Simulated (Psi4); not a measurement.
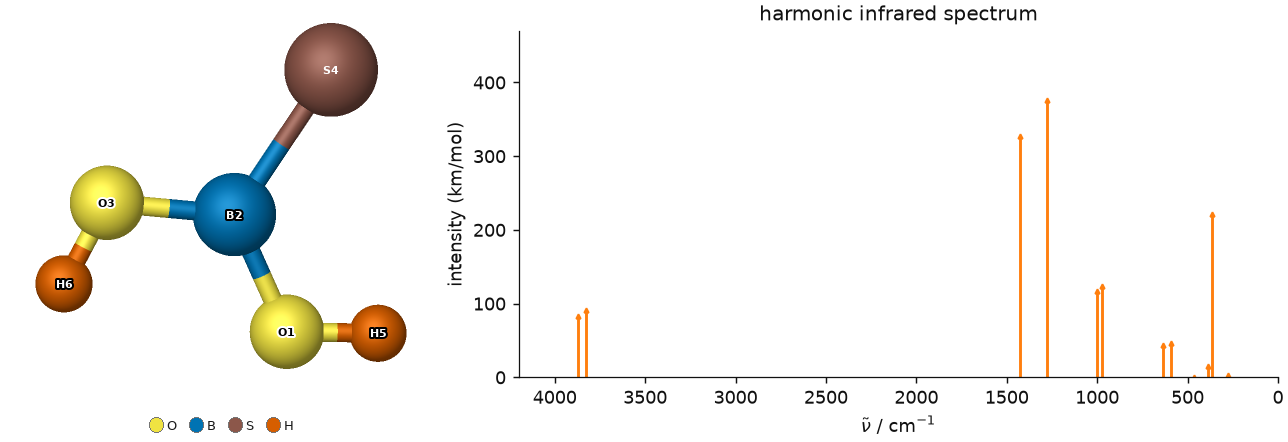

Infrared spectrum of BH₂SO₂, SMILES OB(O)[S], doublet. Unscaled harmonic wavenumbers and double-harmonic intensities, B3LYP/def2-SVP, Psi4 1.11, at a geometry relaxed at this level, isolated molecule.

> Which is the highest mode?

3872.1 cm⁻¹ (83.4 km/mol).

> Which lines are the most intense?

1276.5 cm⁻¹ (375.6 km/mol), 1426.3 cm⁻¹ (327.5 km/mol) and 367.2 cm⁻¹ (221.5 km/mol).

Known limits of this run: double-zeta basis.

The Psi4 run behind this (6 atoms in its input) took 2.5 min of wall time on one thread of AMD EPYC 9R45 (Zen 5). Launch command: `psi4 -i bh2o2s.dat -o bh2o2s.out -n 1`. The host was shared with other jobs.
